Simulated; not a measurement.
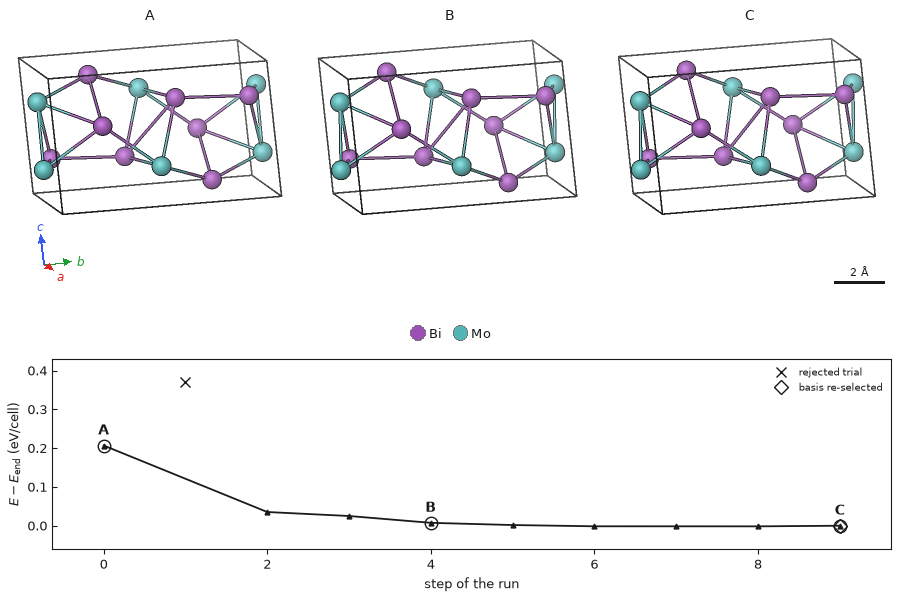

Frames of a relaxation of crystalline Bi2Mo (a generated structure, set up in Fddd), marked on the history of the run. Style: ball-and-stick. Shown: the cell of the calculation, slightly off an axis.

The start is a swapped structure.

Method: DFT, PAW plane waves, PBEsol. Set-up: plane-wave cutoff 420 eV; k-point mesh 4 × 4 × 4; occupations fermi dirac; smearing width 0.1 eV; no spin polarisation; cell and atoms relaxed; force threshold 0.03 eV/Å; at most 60 steps.

**Describe the path.**

Over 7 accepted moves (9 points after the start) the energy falls by 0.207 eV per cell of the calculation. Largest force component: 0.41 eV/Å at the start, 0.001 eV/Å at the end. Pressure: −2.82 GPa at the start and −0.01 GPa at the end. The line search rejected the trial step at point 1 of the run. The SCF was repeated once at an unchanged geometry on a basis and grid sized afresh for the cell, which shifted the energy by 1.6 meV per cell of the calculation at most. The largest moves relative to the cell, 0.12 Å, are those of Bi atoms. Largest moves by element: Bi 0.12 Å, Mo 0.12 Å. Cell: a 5.739 → 5.679 Å (−1.0 %), b 10.115 → 9.861 Å (−2.5 %), c 5.881 → 5.918 Å (+0.6 %), β 119.2° → 118.7°, γ 106.5° → 106.7°. Volume −2.6 %. Some distances before and after: Bi–Bi 3.448 → 3.241 Å, Bi–Bi 3.328 → 3.445 Å, Bi–Mo 2.925 → 2.814 Å, Bi–Bi 3.443 → 3.380 Å. The space group stays Fddd (No. 70). Cost: 3.7 min on 2 threads of Arm Neoverse V2 (shared host), peak memory 0.91 GiB. From step 0 to 4: Bi atoms move most (0.12 Å), volume −2.8 %, energy −0.199 eV per cell of the calculation. From step 4 to 9: volume +0.3 %, energy −7.5 meV per cell of the calculation.
